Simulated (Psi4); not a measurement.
# GaH2O (SMILES [O][GaH2]): UCAM-B3LYP/cc-pVQZ-DK (sfX2C, density fitting, sweep point 3)

What is the vertical electron affinity of GaH2O at UCAM-B3LYP/cc-pVQZ-DK (sfX2C, density fitting, sweep point 3)? 

The results are computed with Psi4 1.11.

## (1) The molecule

GaH2O has 4 atoms, charge 0, and is taken as a doublet. SMILES: `[O][GaH2]`. The coordinates come from a PBE0-D4/def2-TZVP relaxation.

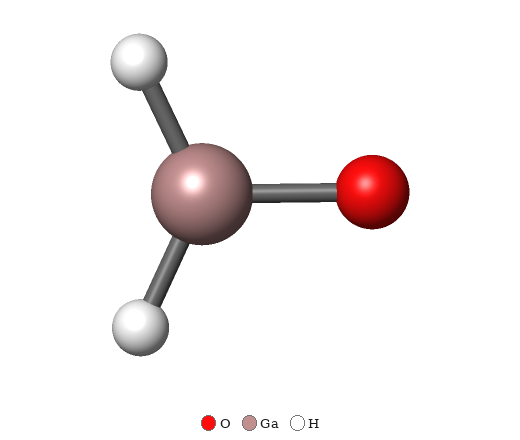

Viewed from a chosen angle; oxygen red, gallium pink, hydrogen white.

## (2) The energy at UCAM-B3LYP/cc-pVQZ-DK (sfX2C, density fitting, sweep point 3)

input.in

```
memory 1.6 GB

molecule system {
  0 2
  O     -1.67373043    -0.93465854     2.49840691
  Ga     0.14891042     0.03684966    -0.19067337
  H     -1.27594308    -0.07710083    -2.75956706
  H      2.90564289     0.86095922     0.41328310
  units bohr
  symmetry c1
}

set globals {
  reference uks
  puream true
  scf_type df
  dft_radial_points 99
  dft_spherical_points 590
  maxiter 150
  relativistic x2c
}

E = energy("cam-b3lyp/cc-pVQZ-DK")
```

The run is started by

```console
$ psi4 -i input.in -o input.out -n 1
```

input.out:

```text
[...]
  Running in c1 symmetry.
[...]
  Nuclear repulsion =   97.412422003598010
[...]
  Multiplicity = 2
[...]
  Nalpha       = 21
  Nbeta        = 20
[...]
    Number of basis functions: 183
[...]
    WARNING: The X2C and Dirac Hamiltonians have substatially different eigenvalues!
             This is probably caused by the recontraction of the basis set.
[...]
   @DF-UKS iter   1: -2018.51609757656252   -2.12880e+00   1.58176e-02 DIIS/ADIIS
[...]
   @DF-UKS iter  10: -2020.43945129604231   -5.17962e-07   6.85391e-07 DIIS
[...]
   @S^2 Observed:                7.550847815E-01
[...]
    Orbital Energies [Eh]
    ---------------------
    Alpha Occupied:
       1A   -377.376087     2A    -47.087956     3A    -41.000864
       4A    -40.996445     5A    -40.996431     6A    -19.255419
       7A     -5.769258     8A     -3.923407     9A     -3.913274
      10A     -3.912694    11A     -1.049555    12A     -0.911707
      13A     -0.908823    14A     -0.907103    15A     -0.904936
      16A     -0.892356    17A     -0.543873    18A     -0.477848
      19A     -0.416020    20A     -0.405400    21A     -0.385360
    Alpha Virtual:
      22A     -0.024350    23A      0.029531    24A      0.057961
      25A      0.070275    26A      0.076591    27A      0.111405
[...]
  @DF-UKS Final Energy: -2020.43945129604231
   => Energetics <=
    Nuclear Repulsion Energy =             97.4124220035980102
    One-Electron Energy =               -3006.4572026485661809
    Two-Electron Energy =                 954.9307189625377532
    DFT Exchange-Correlation Energy =     -66.3253896136117618
    Empirical Dispersion Energy =           0.0000000000000000
    VV10 Nonlocal Energy =                  0.0000000000000000
    Total Energy =                      -2020.4394512960423071
[...]
 Multipole Moments:
 ------------------------------------------------------------------------------------
     Multipole            Electronic (a.u.)      Nuclear  (a.u.)        Total (a.u.)
 ------------------------------------------------------------------------------------
 L = 1.  Multiply by 2.5417464519 to convert [e a0] to [Debye]
 Dipole X            :          0.5816950           -0.1334359            0.4482590
 Dipole Y            :          0.3098872           -0.0709995            0.2388877
 Dipole Z            :         -0.8582964            0.1969127           -0.6613837
 Magnitude           :                                                    0.8339256
[...]
```

Run time: 38 s. Hardware: 1 thread of Intel Xeon at 2.60GHz (Ice Lake), shared host; peak memory 1.4 GiB.

## (3) The singlet anion, same level

job.in

```
memory 1600 mb

molecule {
  -1 1
  O     -1.67373043    -0.93465854     2.49840691
  Ga     0.14891042     0.03684966    -0.19067337
  H     -1.27594308    -0.07710083    -2.75956706
  H      2.90564289     0.86095922     0.41328310
  units au
  symmetry c1
}

set basis cc-pVQZ-DK
set puream true
set scf_type df
set dft_radial_points 99
set dft_spherical_points 590
set relativistic x2c

E, wfn = energy("cam-b3lyp", return_wfn=True)
```

The run is started by

```console
$ psi4 -i job.in -o job.out -n 1
```

job.out:

```text
[...]
  Running in c1 symmetry.
[...]
  Nuclear repulsion =   97.412422003598010
[...]
  Multiplicity = 1
[...]
  Nalpha       = 21
  Nbeta        = 21
[...]
    Number of basis functions: 183
[...]
    WARNING: The X2C and Dirac Hamiltonians have substatially different eigenvalues!
             This is probably caused by the recontraction of the basis set.
[...]
   @DF-RKS iter   1: -2018.41098238995937   -2.02369e+00   1.60859e-02 ADIIS/DIIS
[...]
   @DF-RKS iter  10: -2020.51209097154151   -7.04110e-08   4.00903e-07 DIIS
[...]
    Orbital Energies [Eh]
    ---------------------
    Doubly Occupied:
       1A   -377.123662     2A    -46.835278     3A    -40.748521
       4A    -40.744131     5A    -40.743215     6A    -18.899589
       7A     -5.516486     8A     -3.670821     9A     -3.661611
      10A     -3.658392    11A     -0.704767    12A     -0.660570
      13A     -0.656277    14A     -0.654405    15A     -0.651950
      16A     -0.618133    17A     -0.302791    18A     -0.185990
      19A     -0.108464    20A     -0.073802    21A     -0.057898
[...]
  @DF-RKS Final Energy: -2020.51209097154151
   => Energetics <=
    Nuclear Repulsion Energy =             97.4124220035980102
    One-Electron Energy =               -3017.4000473088613035
    Two-Electron Energy =                 965.9375766400451084
    DFT Exchange-Correlation Energy =     -66.4620423063230987
    Empirical Dispersion Energy =           0.0000000000000000
    VV10 Nonlocal Energy =                  0.0000000000000000
    Total Energy =                      -2020.5120909715415110
[...]
 Multipole Moments:
 ------------------------------------------------------------------------------------
     Multipole            Electronic (a.u.)      Nuclear  (a.u.)        Total (a.u.)
 ------------------------------------------------------------------------------------
 L = 1.  Multiply by 2.5417464519 to convert [e a0] to [Debye]
 Dipole X            :          1.0502604           -0.1334359            0.9168245
 Dipole Y            :          0.5596589           -0.0709995            0.4886594
 Dipole Z            :         -1.5496976            0.1969127           -1.3527850
 Magnitude           :                                                    1.7056912
[...]
```

Wall time 28 s (1 thread of Intel Xeon at 2.60GHz (Ice Lake), shared host); peak memory 1.4 GiB.

## (4) Outcome

At UCAM-B3LYP/cc-pVQZ-DK (sfX2C, density fitting, sweep point 3):

```
                                                            quantity           value
                                         doublet GaH2O: total energy  -2020.43945 Eh
                                        doublet GaH2O: dipole moment          2.12 D
                   doublet GaH2O: HOMO energy (highest over α and β)       -10.29 eV
                    doublet GaH2O: LUMO energy (lowest over α and β)        -2.67 eV
                                                 doublet GaH2O: ⟨S²⟩           0.755
                                         singlet anion: total energy  -2020.51209 Eh
                                          singlet anion: HOMO energy        -1.58 eV
                                          singlet anion: LUMO energy         4.63 eV
singlet anion: HOMO–LUMO gap (to an unbound level, set by the basis)         6.20 eV
                   vertical electron affinity (to the singlet anion)        1.977 eV
```

What this shows: At fixed nuclei the extra electron is bound by 1.98 eV (191 kJ/mol).
